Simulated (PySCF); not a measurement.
# CH7BN2O: core binding energies at several levels of theory

Aim: compute the core binding energies of CH7BN2O (`NB(N)CO`) at several levels, and see how far they spread and what each costs.

Computed with PySCF 2.14.0, with density-fitted response routines of our own, on a single molecule in the gas phase. Atoms count from 0, in the outputs and in this text.

## Step 1: The molecule as given

12 atoms, charge 0, multiplicity 1; geometry from: GFN2-xTB. The atoms were then displaced at random by about 0.01 Å, so the start is not that level's minimum.

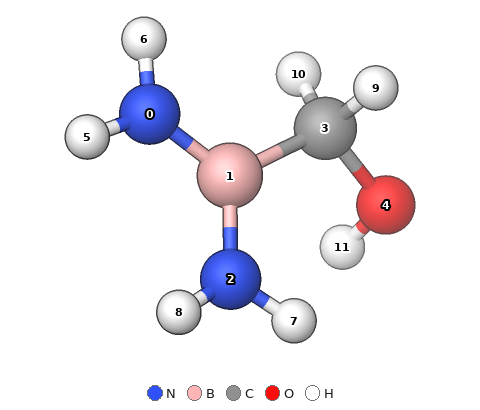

The starting geometry (nitrogen blue, boron pink, carbon grey, oxygen red, hydrogen white), atoms numbered.

## Step 2: Relaxing the molecule at PBE0-D3(BJ)/def2-SVP

What the job is given:

```
{"job": {"xc": "PBE0", "basis": "def2-SVP", "d3": "d3bj", "grid": 1, "shake": 0.01, "kind": "geom"}, "charge": 0, "multiplicity": 1}
N     -1.097360     1.291620     0.178340
B     -0.390160     0.122610     0.062410
N     -1.017640    -1.078930    -0.313960
C      1.231210     0.134100     0.324340
O      1.879080    -1.010100    -0.220340
H     -2.117010     1.373590     0.047940
H     -0.694400     2.194590     0.422420
H     -0.474200    -1.938150    -0.311950
H     -1.985950    -1.184190    -0.433550
H      1.408710     0.098810     1.410200
H      1.663580     1.045700    -0.047010
H      1.633830    -1.077930    -1.127860
```

On the command line:

```sh
$ OMP_NUM_THREADS=1 python probes_run.py task.json out
```

This one command runs all jobs of the session in turn.

Log:

```text
step   0  E = -251.50322433  max force = 0.045404
step   1  E = -251.50726251  max force = 0.011084
step   2  E = -251.50773531  max force = 0.010263
step   3  E = -251.50854708  max force = 0.002916
step   4  E = -251.50868978  max force = 0.002839
step   5  E = -251.50878939  max force = 0.001306
step   6  E = -251.50883267  max force = 0.001183
step   7  E = -251.50887973  max force = 0.000591
step   8  E = -251.50889689  max force = 0.000227
step   9  E = -251.50890039  max force = 0.000187
optimisation converged
```

Wall time 36 s (1 thread of Arm Neoverse V1, shared host); peak memory 0.43 GiB.

The steps of the relaxation:

```tsv
step	energy from step 0 (eV)	largest force component (eV/Å)
0	0.0000	2.3348
1	-0.1099	0.5700
2	-0.1228	0.5277
3	-0.1448	0.1499
4	-0.1487	0.1460
5	-0.1514	0.0672
6	-0.1526	0.0608
7	-0.1539	0.0304
8	-0.1544	0.0117
9	-0.1545	0.0096
```

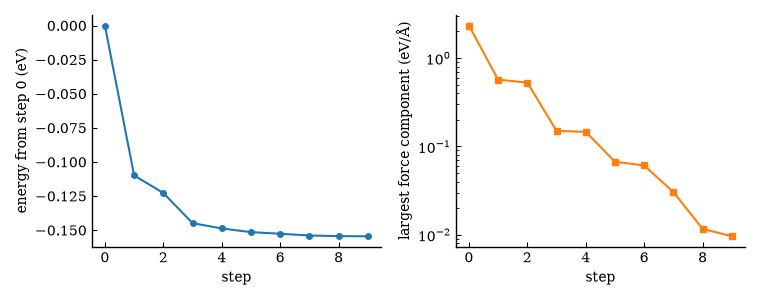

Energy and largest force along the relaxation.

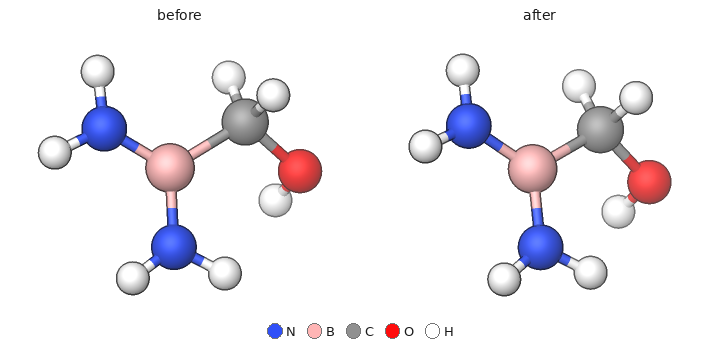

Before and after, at one scale.

Close pairs (by a distance rule), those that changed most:

```tsv
bond	before (Å)	after (Å)	change (Å)
B1–C3	1.642	1.598	-0.045
N0–B1	1.371	1.415	+0.043
C3–H10	1.075	1.111	+0.036
N2–H8	0.981	1.010	+0.028
N0–H5	1.031	1.010	-0.021
O4–H11	0.943	0.963	+0.020
N0–H6	1.018	1.009	-0.009
B1–N2	1.407	1.412	+0.006
```

The end geometry stands in the next job.

```tsv
at the end point	value
point group (found at 0.08 Å tolerance)	C1
rotational constants (GHz, main isotopes)	8.318, 3.572, 2.584
dipole moment (D)	2.60
```

## Step 3: X-ray photoelectron lines: SCAN, X2C

What the job is given:

```
{"job": {"kind": "xps"}, "charge": 0, "multiplicity": 1}
N     -1.104534     1.296668     0.425542
B     -0.376028     0.120139     0.132029
N     -0.985257    -1.125958    -0.134571
C      1.220574     0.152007     0.078347
O      1.790941    -0.972613    -0.572449
H     -2.109045     1.334074     0.524550
H     -0.654069     2.189110     0.564612
H     -0.396798    -1.943992    -0.224362
H     -1.975079    -1.319488    -0.089584
H      1.609130     0.138042     1.112442
H      1.594069     1.104413    -0.355204
H      1.425321    -0.994242    -1.462694
```

Level: delta-SCF UKS SCAN, pcX-2 on the ionised atom, pcseg-1 elsewhere, spin-free X2C.

Log:

```text
ground state, core basis on atom 0 (N), 136 functions
  cycle   1  E = -251.84248353  |g| = 7.90e-01
  cycle   2  E = -251.68088436  |g| = 1.19e+00
  cycle   3  E = -251.97236445  |g| = 1.09e-01
  cycle   4  E = -251.97448245  |g| = 4.59e-02
  cycle   5  E = -251.97491036  |g| = 9.91e-03
  cycle   6  E = -251.97492620  |g| = 4.69e-03
  cycle   7  E = -251.97493058  |g| = 1.08e-03
  cycle   8  E = -251.97493088  |g| = 3.62e-04
  E(ground) = -251.98749903 Eh
hole in N 1s of atom 0
  cycle   1  E = -236.41130249  |g| = 1.86e+00
  cycle   2  E = -233.88077855  |g| = 2.54e+00
  cycle   3  E = -236.62841463  |g| = 1.05e+00
  cycle   4  E = -237.06528096  |g| = 2.98e-01
  cycle   5  E = -237.09350257  |g| = 1.26e-01
  cycle   6  E = -237.09883271  |g| = 4.40e-02
  cycle   7  E = -237.09976614  |g| = 8.21e-03
  cycle   8  E = -237.09979285  |g| = 4.58e-03
  cycle   9  E = -237.09980200  |g| = 1.66e-03
  cycle  10  E = -237.09980336  |g| = 5.46e-04
  cycle  11  E = -237.09980300  |g| = 1.82e-04
  E(ion) = -237.11209172 Eh   <S^2> = 0.7637   hole on atom = 1.000   binding energy = 404.780 eV
ground state, core basis on atom 1 (B), 136 functions
  cycle   1  E = -251.95693911  |g| = 5.06e-02
  cycle   2  E = -251.95685973  |g| = 3.23e-02
  cycle   3  E = -251.95703798  |g| = 1.86e-02
  cycle   4  E = -251.95710884  |g| = 6.25e-03
  cycle   5  E = -251.95711804  |g| = 3.42e-04
  E(ground) = -251.97307485 Eh
hole in B 1s of atom 1
  cycle   1  E = -244.37566447  |g| = 1.18e+00
  cycle   2  E = -243.10613824  |g| = 1.87e+00
  cycle   3  E = -244.61836584  |g| = 6.12e-01
  cycle   4  E = -244.74458824  |g| = 2.66e-01
  cycle   5  E = -244.77022236  |g| = 8.25e-02
  cycle   6  E = -244.77241031  |g| = 4.62e-02
  cycle   7  E = -244.77342474  |g| = 1.64e-02
  cycle   8  E = -244.77357839  |g| = 7.34e-03
  cycle   9  E = -244.77363077  |g| = 3.37e-03
  cycle  10  E = -244.77365208  |g| = 2.71e-03
  cycle  11  E = -244.77365912  |g| = 1.07e-03
  cycle  12  E = -244.77366106  |g| = 3.33e-04
  E(ion) = -244.79070333 Eh   <S^2> = 0.7856   hole on atom = 1.000   binding energy = 195.442 eV
ground state, core basis on atom 3 (C), 136 functions
  cycle   1  E = -251.96386221  |g| = 5.66e-02
  cycle   2  E = -251.96386940  |g| = 1.17e-02
  cycle   3  E = -251.96385006  |g| = 1.48e-02
  cycle   4  E = -251.96389875  |g| = 1.66e-03
  cycle   5  E = -251.96390012  |g| = 5.40e-04
  cycle   6  E = -251.96390011  |g| = 7.44e-05
  E(ground) = -251.97793926 Eh
hole in C 1s of atom 3
  cycle   1  E = -240.71039429  |g| = 1.50e+00
  cycle   2  E = -238.03362714  |g| = 2.48e+00
  cycle   3  E = -240.87112162  |g| = 9.39e-01
  cycle   4  E = -241.20471047  |g| = 3.93e-01
  cycle   5  E = -241.25663844  |g| = 1.40e-01
  cycle   6  E = -241.26219401  |g| = 6.24e-02
  cycle   7  E = -241.26381314  |g| = 9.81e-03
  cycle   8  E = -241.26386457  |g| = 4.86e-03
  cycle   9  E = -241.26388071  |g| = 2.46e-03
  cycle  10  E = -241.26388482  |g| = 1.93e-03
  cycle  11  E = -241.26388714  |g| = 7.28e-04
  cycle  12  E = -241.26388754  |g| = 1.67e-04
  E(ion) = -241.27680033 Eh   <S^2> = 0.7721   hole on atom = 1.000   binding energy = 291.193 eV
ground state, core basis on atom 4 (O), 136 functions
  cycle   1  E = -251.99141168  |g| = 9.23e-02
  cycle   2  E = -251.99133449  |g| = 2.83e-02
  cycle   3  E = -251.99118440  |g| = 4.14e-02
  cycle   4  E = -251.99147991  |g| = 2.75e-03
  cycle   5  E = -251.99148249  |g| = 4.47e-04
  E(ground) = -252.00426237 Eh
hole in O 1s of atom 4
  cycle   1  E = -231.40430588  |g| = 2.21e+00
  cycle   2  E = -229.21483209  |g| = 2.62e+00
  cycle   3  E = -231.80659781  |g| = 9.34e-01
  cycle   4  E = -232.15394272  |g| = 3.55e-01
  cycle   5  E = -232.19598088  |g| = 1.54e-01
  cycle   6  E = -232.20499455  |g| = 6.15e-02
  cycle   7  E = -232.20668688  |g| = 1.54e-02
  cycle   8  E = -232.20678591  |g| = 4.84e-03
  cycle   9  E = -232.20679920  |g| = 1.10e-03
  cycle  10  E = -232.20679956  |g| = 3.72e-04
  E(ion) = -232.22019156 Eh   <S^2> = 0.7621   hole on atom = 1.000   binding energy = 538.352 eV
```

Run time: 25 s. Hardware: 1 thread of Arm Neoverse V1, shared host; peak memory 0.46 GiB.

Binding energies by hole, beside the orbital energy of the ground state; the difference holds orbital relaxation and, for a density functional, its self-interaction error:

```tsv
hole	stands for	environment	ΔSCF (eV)	−ε (eV)	⟨S²⟩
N1s on N0	N0, N2	nitrogen bonded to B, 2 H	404.78	385.4	0.764
B1s on B1	B1	boron bonded to C, 2 N	195.44	179.4	0.786
C1s on C3	C3	sp3 CH2 bonded to B and O	291.19	273.9	0.772
O1s on O4	O4	alcohol oxygen	538.35	516.2	0.762
```

Each hole run stands for the others of its class of like atoms.

## Step 4: Core-electron binding energies: B3LYP, X2C

Settings changed since step 3:

```diff
@@ -1,2 +1,2 @@
-{"job": {"kind": "xps"}, "charge": 0, "multiplicity": 1}
+{"job": {"kind": "xps", "xc": "B3LYP"}, "charge": 0, "multiplicity": 1}
 N     -1.104534     1.296668     0.425542
```

With the program's defaults for keys left out, this is: delta-SCF UKS B3LYP, pcX-2 on the ionised atom, pcseg-1 elsewhere, spin-free X2C.

Log:

```text
ground state, core basis on atom 0 (N), 136 functions
  cycle   1  E = -251.98152824  |g| = 7.65e-01
  cycle   2  E = -251.86602123  |g| = 1.10e+00
  cycle   3  E = -252.10090571  |g| = 8.17e-02
  cycle   4  E = -252.10205859  |g| = 3.76e-02
  cycle   5  E = -252.10235083  |g| = 8.41e-03
  cycle   6  E = -252.10236331  |g| = 2.68e-03
  cycle   7  E = -252.10236454  |g| = 4.63e-04
  E(ground) = -252.10247386 Eh
hole in N 1s of atom 0
  cycle   1  E = -236.54738497  |g| = 1.87e+00
  cycle   2  E = -236.15225746  |g| = 1.92e+00
  cycle   3  E = -237.19095674  |g| = 3.25e-01
  cycle   4  E = -237.20929588  |g| = 2.17e-01
  cycle   5  E = -237.22897137  |g| = 2.73e-02
  cycle   6  E = -237.22923957  |g| = 9.54e-03
  cycle   7  E = -237.22928495  |g| = 1.76e-03
  cycle   8  E = -237.22928706  |g| = 8.32e-04
  cycle   9  E = -237.22928692  |g| = 5.25e-04
  cycle  10  E = -237.22928692  |g| = 6.64e-05
  E(ion) = -237.22938512 Eh   <S^2> = 0.7579   hole on atom = 1.000   binding energy = 404.717 eV
ground state, core basis on atom 1 (B), 136 functions
  cycle   1  E = -252.08783009  |g| = 3.38e-02
  cycle   2  E = -252.08784572  |g| = 1.25e-02
  cycle   3  E = -252.08786553  |g| = 9.24e-03
  cycle   4  E = -252.08788572  |g| = 2.11e-03
  cycle   5  E = -252.08788652  |g| = 2.06e-04
  E(ground) = -252.08823455 Eh
hole in B 1s of atom 1
  cycle   1  E = -244.49057927  |g| = 1.18e+00
  cycle   2  E = -244.01760379  |g| = 1.44e+00
  cycle   3  E = -244.83662657  |g| = 3.59e-01
  cycle   4  E = -244.88197106  |g| = 1.75e-01
  cycle   5  E = -244.89371356  |g| = 2.95e-02
  cycle   6  E = -244.89397921  |g| = 1.78e-02
  cycle   7  E = -244.89411893  |g| = 3.99e-03
  cycle   8  E = -244.89412671  |g| = 1.91e-03
  cycle   9  E = -244.89412998  |g| = 7.50e-04
  cycle  10  E = -244.89413018  |g| = 4.68e-04
  E(ion) = -244.89442195 Eh   <S^2> = 0.7609   hole on atom = 1.000   binding energy = 195.754 eV
ground state, core basis on atom 3 (C), 136 functions
  cycle   1  E = -252.09138473  |g| = 4.56e-02
  cycle   2  E = -252.09133180  |g| = 2.78e-02
  cycle   3  E = -252.09144201  |g| = 1.73e-02
  cycle   4  E = -252.09149979  |g| = 3.52e-03
  cycle   5  E = -252.09150250  |g| = 3.61e-04
  E(ground) = -252.09174308 Eh
hole in C 1s of atom 3
  cycle   1  E = -240.84181764  |g| = 1.51e+00
  cycle   2  E = -240.17448328  |g| = 1.85e+00
  cycle   3  E = -241.34318060  |g| = 3.41e-01
  cycle   4  E = -241.37533045  |g| = 1.87e-01
  cycle   5  E = -241.38855229  |g| = 3.09e-02
  cycle   6  E = -241.38894139  |g| = 7.32e-03
  cycle   7  E = -241.38896341  |g| = 3.61e-03
  cycle   8  E = -241.38897138  |g| = 1.30e-03
  cycle   9  E = -241.38897294  |g| = 7.06e-04
  cycle  10  E = -241.38897392  |g| = 3.09e-04
  E(ion) = -241.38917634 Eh   <S^2> = 0.7608   hole on atom = 1.000   binding energy = 291.232 eV
ground state, core basis on atom 4 (O), 136 functions
  cycle   1  E = -252.11952767  |g| = 6.60e-02
  cycle   2  E = -252.11944986  |g| = 3.01e-02
  cycle   3  E = -252.11943854  |g| = 3.13e-02
  cycle   4  E = -252.11959924  |g| = 1.43e-03
  cycle   5  E = -252.11959930  |g| = 3.47e-04
  E(ground) = -252.11967349 Eh
hole in O 1s of atom 4
  cycle   1  E = -231.54587654  |g| = 2.23e+00
  cycle   2  E = -229.76275847  |g| = 2.59e+00
  cycle   3  E = -232.06013783  |g| = 7.91e-01
  cycle   4  E = -232.29495352  |g| = 3.38e-01
  cycle   5  E = -232.33717161  |g| = 1.07e-01
  cycle   6  E = -232.34134444  |g| = 3.95e-02
  cycle   7  E = -232.34199659  |g| = 1.11e-02
  cycle   8  E = -232.34204621  |g| = 2.96e-03
  cycle   9  E = -232.34205100  |g| = 6.06e-04
  cycle  10  E = -232.34205158  |g| = 2.51e-04
  E(ion) = -232.34216431 Eh   <S^2> = 0.7571   hole on atom = 1.000   binding energy = 538.173 eV
```

Wall time 25 s (1 thread of Arm Neoverse V1, shared host); peak memory 0.52 GiB.

Binding energies by hole, beside the orbital energy of the ground state; the difference holds orbital relaxation and, for a density functional, its self-interaction error:

```tsv
hole	stands for	environment	ΔSCF (eV)	−ε (eV)	⟨S²⟩
N1s on N0	N0, N2	nitrogen bonded to B, 2 H	404.72	389.1	0.758
B1s on B1	B1	boron bonded to C, 2 N	195.75	183.0	0.761
C1s on C3	C3	sp3 CH2 bonded to B and O	291.23	277.2	0.761
O1s on O4	O4	alcohol oxygen	538.17	520.4	0.757
```

Each hole run stands for the others of its class of like atoms.

## Step 5: Core-electron binding energies: PBE0, X2C

Settings changed since step 4:

```diff
@@ -1,2 +1,2 @@
-{"job": {"kind": "xps", "xc": "B3LYP"}, "charge": 0, "multiplicity": 1}
+{"job": {"kind": "xps", "xc": "PBE0"}, "charge": 0, "multiplicity": 1}
 N     -1.104534     1.296668     0.425542
```

Level: delta-SCF UKS PBE0, pcX-2 on the ionised atom, pcseg-1 elsewhere, spin-free X2C.

Log:

```text
ground state, core basis on atom 0 (N), 136 functions
  cycle   1  E = -251.70135769  |g| = 6.86e-01
  cycle   2  E = -251.64298351  |g| = 8.97e-01
  cycle   3  E = -251.79848736  |g| = 7.14e-02
  cycle   4  E = -251.79938400  |g| = 3.08e-02
  cycle   5  E = -251.79958291  |g| = 6.64e-03
  cycle   6  E = -251.79959153  |g| = 2.14e-03
  cycle   7  E = -251.79959234  |g| = 3.55e-04
  E(ground) = -251.79979741 Eh
hole in N 1s of atom 0
  cycle   1  E = -236.26095531  |g| = 1.87e+00
  cycle   2  E = -236.01049128  |g| = 1.80e+00
  cycle   3  E = -236.91432226  |g| = 2.90e-01
  cycle   4  E = -236.93201059  |g| = 1.71e-01
  cycle   5  E = -236.94429375  |g| = 2.16e-02
  cycle   6  E = -236.94447242  |g| = 6.89e-03
  cycle   7  E = -236.94449578  |g| = 1.70e-03
  cycle   8  E = -236.94449830  |g| = 4.39e-04
  E(ion) = -236.94468463 Eh   <S^2> = 0.7596   hole on atom = 1.000   binding energy = 404.228 eV
ground state, core basis on atom 1 (B), 136 functions
  cycle   1  E = -251.78469552  |g| = 4.63e-02
  cycle   2  E = -251.78470623  |g| = 1.45e-02
  cycle   3  E = -251.78471482  |g| = 1.36e-02
  cycle   4  E = -251.78475479  |g| = 2.16e-03
  cycle   5  E = -251.78475535  |g| = 1.44e-04
  E(ground) = -251.78511182 Eh
hole in B 1s of atom 1
  cycle   1  E = -244.21441081  |g| = 1.19e+00
  cycle   2  E = -243.86763556  |g| = 1.33e+00
  cycle   3  E = -244.56458377  |g| = 3.39e-01
  cycle   4  E = -244.60745438  |g| = 1.46e-01
  cycle   5  E = -244.61581999  |g| = 2.36e-02
  cycle   6  E = -244.61601438  |g| = 1.33e-02
  cycle   7  E = -244.61609454  |g| = 3.39e-03
  cycle   8  E = -244.61610319  |g| = 1.86e-03
  cycle   9  E = -244.61610678  |g| = 8.39e-04
  cycle  10  E = -244.61610820  |g| = 4.58e-04
  E(ion) = -244.61641075 Eh   <S^2> = 0.7670   hole on atom = 1.000   binding energy = 195.070 eV
ground state, core basis on atom 3 (C), 136 functions
  cycle   1  E = -251.78932481  |g| = 5.97e-02
  cycle   2  E = -251.78930812  |g| = 2.16e-02
  cycle   3  E = -251.78932737  |g| = 2.00e-02
  cycle   4  E = -251.78940829  |g| = 2.41e-03
  cycle   5  E = -251.78941003  |g| = 2.93e-04
  E(ground) = -251.78969477 Eh
hole in C 1s of atom 3
  cycle   1  E = -240.56074252  |g| = 1.51e+00
  cycle   2  E = -240.12776509  |g| = 1.68e+00
  cycle   3  E = -241.06412130  |g| = 3.36e-01
  cycle   4  E = -241.09496429  |g| = 1.79e-01
  cycle   5  E = -241.10661112  |g| = 2.15e-02
  cycle   6  E = -241.10680585  |g| = 6.01e-03
  cycle   7  E = -241.10682340  |g| = 2.94e-03
  cycle   8  E = -241.10683011  |g| = 1.05e-03
  cycle   9  E = -241.10683124  |g| = 5.45e-04
  cycle  10  E = -241.10683201  |g| = 2.45e-04
  E(ion) = -241.10707070 Eh   <S^2> = 0.7644   hole on atom = 1.000   binding energy = 290.689 eV
ground state, core basis on atom 4 (O), 136 functions
  cycle   1  E = -251.81727616  |g| = 9.00e-02
  cycle   2  E = -251.81721240  |g| = 3.03e-02
  cycle   3  E = -251.81716885  |g| = 3.47e-02
  cycle   4  E = -251.81736970  |g| = 1.81e-03
  cycle   5  E = -251.81737102  |g| = 2.81e-04
  E(ground) = -251.81751698 Eh
hole in O 1s of atom 4
  cycle   1  E = -231.25941527  |g| = 2.22e+00
  cycle   2  E = -230.78285241  |g| = 2.15e+00
  cycle   3  E = -231.98873500  |g| = 4.28e-01
  cycle   4  E = -232.03689633  |g| = 2.22e-01
  cycle   5  E = -232.05699381  |g| = 4.81e-02
  cycle   6  E = -232.05788663  |g| = 1.13e-02
  cycle   7  E = -232.05795115  |g| = 4.41e-03
  cycle   8  E = -232.05796112  |g| = 2.37e-03
  cycle   9  E = -232.05796354  |g| = 7.54e-04
  cycle  10  E = -232.05796386  |g| = 1.81e-04
  E(ion) = -232.05811442 Eh   <S^2> = 0.7584   hole on atom = 1.000   binding energy = 537.681 eV
```

Wall time 24 s (1 thread of Arm Neoverse V1, shared host); peak memory 0.52 GiB.

The holes in one table. −ε is the ground-state orbital energy:

```tsv
hole	stands for	environment	ΔSCF (eV)	−ε (eV)	⟨S²⟩
N1s on N0	N0, N2	nitrogen bonded to B, 2 H	404.23	390.9	0.760
B1s on B1	B1	boron bonded to C, 2 N	195.07	183.9	0.767
C1s on C3	C3	sp3 CH2 bonded to B and O	290.69	278.6	0.764
O1s on O4	O4	alcohol oxygen	537.68	522.6	0.758
```

Each hole run stands for the others of its class of like atoms.

## Step 6: Core-electron binding energies: PBE, X2C

Settings changed since step 5:

```diff
@@ -1,2 +1,2 @@
-{"job": {"kind": "xps", "xc": "PBE0"}, "charge": 0, "multiplicity": 1}
+{"job": {"kind": "xps", "xc": "PBE"}, "charge": 0, "multiplicity": 1}
 N     -1.104534     1.296668     0.425542
```

With the program's defaults for keys left out, this is: delta-SCF UKS PBE, pcX-2 on the ionised atom, pcseg-1 elsewhere, spin-free X2C.

Log:

```text
ground state, core basis on atom 0 (N), 136 functions
  cycle   1  E = -251.62879253  |g| = 8.44e-01
  cycle   2  E = -251.31334645  |g| = 1.50e+00
  cycle   3  E = -251.77755860  |g| = 1.36e-01
  cycle   4  E = -251.78086336  |g| = 6.15e-02
  cycle   5  E = -251.78161432  |g| = 1.56e-02
  cycle   6  E = -251.78166100  |g| = 5.21e-03
  cycle   7  E = -251.78166722  |g| = 1.04e-03
  cycle   8  E = -251.78166745  |g| = 3.81e-04
  E(ground) = -251.78190672 Eh
hole in N 1s of atom 0
  cycle   1  E = -236.25486827  |g| = 1.88e+00
  cycle   2  E = -233.25151720  |g| = 2.75e+00
  cycle   3  E = -236.38389506  |g| = 1.15e+00
  cycle   4  E = -236.89368173  |g| = 3.48e-01
  cycle   5  E = -236.93012994  |g| = 1.54e-01
  cycle   6  E = -236.93783794  |g| = 6.49e-02
  cycle   7  E = -236.93979833  |g| = 1.60e-02
  cycle   8  E = -236.93989148  |g| = 7.04e-03
  cycle   9  E = -236.93991299  |g| = 8.65e-04
  cycle  10  E = -236.93991346  |g| = 3.39e-04
  E(ion) = -236.94013233 Eh   <S^2> = 0.7578   hole on atom = 1.000   binding energy = 403.865 eV
ground state, core basis on atom 1 (B), 136 functions
  cycle   1  E = -251.76695875  |g| = 5.65e-02
  cycle   2  E = -251.76693128  |g| = 1.78e-02
  cycle   3  E = -251.76689716  |g| = 2.19e-02
  cycle   4  E = -251.76700814  |g| = 4.82e-03
  cycle   5  E = -251.76701379  |g| = 4.41e-04
  E(ground) = -251.76747858 Eh
hole in B 1s of atom 1
  cycle   1  E = -244.21050448  |g| = 1.19e+00
  cycle   2  E = -241.99238783  |g| = 2.24e+00
  cycle   3  E = -244.33507177  |g| = 8.32e-01
  cycle   4  E = -244.57982936  |g| = 2.95e-01
  cycle   5  E = -244.60569913  |g| = 1.65e-01
  cycle   6  E = -244.61378703  |g| = 9.58e-02
  cycle   7  E = -244.61802142  |g| = 2.73e-02
  cycle   8  E = -244.61835910  |g| = 5.96e-03
  cycle   9  E = -244.61837156  |g| = 2.35e-03
  cycle  10  E = -244.61837322  |g| = 6.87e-04
  cycle  11  E = -244.61837427  |g| = 1.53e-04
  E(ion) = -244.61876479 Eh   <S^2> = 0.7652   hole on atom = 1.000   binding energy = 194.526 eV
ground state, core basis on atom 3 (C), 136 functions
  cycle   1  E = -251.77093021  |g| = 7.54e-02
  cycle   2  E = -251.77068216  |g| = 4.29e-02
  cycle   3  E = -251.77070817  |g| = 4.32e-02
  cycle   4  E = -251.77108138  |g| = 7.01e-03
  cycle   5  E = -251.77109140  |g| = 9.14e-04
  cycle   6  E = -251.77109267  |g| = 2.89e-04
  E(ground) = -251.77145524 Eh
hole in C 1s of atom 3
  cycle   1  E = -240.55683681  |g| = 1.52e+00
  cycle   2  E = -237.41276487  |g| = 2.69e+00
  cycle   3  E = -240.57799025  |g| = 1.09e+00
  cycle   4  E = -241.02488675  |g| = 4.56e-01
  cycle   5  E = -241.09347026  |g| = 1.73e-01
  cycle   6  E = -241.10167791  |g| = 8.59e-02
  cycle   7  E = -241.10468850  |g| = 9.69e-03
  cycle   8  E = -241.10473006  |g| = 3.58e-03
  cycle   9  E = -241.10473522  |g| = 1.24e-03
  cycle  10  E = -241.10473649  |g| = 7.86e-04
  cycle  11  E = -241.10473696  |g| = 1.55e-04
  E(ion) = -241.10503693 Eh   <S^2> = 0.7615   hole on atom = 1.000   binding energy = 290.248 eV
ground state, core basis on atom 4 (O), 136 functions
  cycle   1  E = -251.79908434  |g| = 1.12e-01
  cycle   2  E = -251.79884650  |g| = 4.39e-02
  cycle   3  E = -251.79842145  |g| = 6.67e-02
  cycle   4  E = -251.79917898  |g| = 3.65e-03
  cycle   5  E = -251.79918222  |g| = 7.81e-04
  cycle   6  E = -251.79918315  |g| = 2.02e-04
  E(ground) = -251.79934915 Eh
hole in O 1s of atom 4
  cycle   1  E = -231.25047356  |g| = 2.24e+00
  cycle   2  E = -228.62279612  |g| = 2.88e+00
  cycle   3  E = -231.59051874  |g| = 9.98e-01
  cycle   4  E = -231.96134504  |g| = 4.61e-01
  cycle   5  E = -232.03208497  |g| = 2.03e-01
  cycle   6  E = -232.04653986  |g| = 9.33e-02
  cycle   7  E = -232.05031776  |g| = 2.08e-02
  cycle   8  E = -232.05051134  |g| = 5.55e-03
  cycle   9  E = -232.05052649  |g| = 8.62e-04
  cycle  10  E = -232.05052660  |g| = 3.30e-04
  E(ion) = -232.05071089 Eh   <S^2> = 0.7567   hole on atom = 1.000   binding energy = 537.388 eV
```

Wall time 15 s (1 thread of Arm Neoverse V1, shared host); peak memory 0.48 GiB.

The holes in one table. −ε is the ground-state orbital energy:

```tsv
hole	stands for	environment	ΔSCF (eV)	−ε (eV)	⟨S²⟩
N1s on N0	N0, N2	nitrogen bonded to B, 2 H	403.87	380.1	0.758
B1s on B1	B1	boron bonded to C, 2 N	194.53	176.2	0.765
C1s on C3	C3	sp3 CH2 bonded to B and O	290.25	269.3	0.761
O1s on O4	O4	alcohol oxygen	537.39	510.2	0.757
```

Each hole run stands for the others of its class of like atoms.

(Part 1 of 2 ends here.)
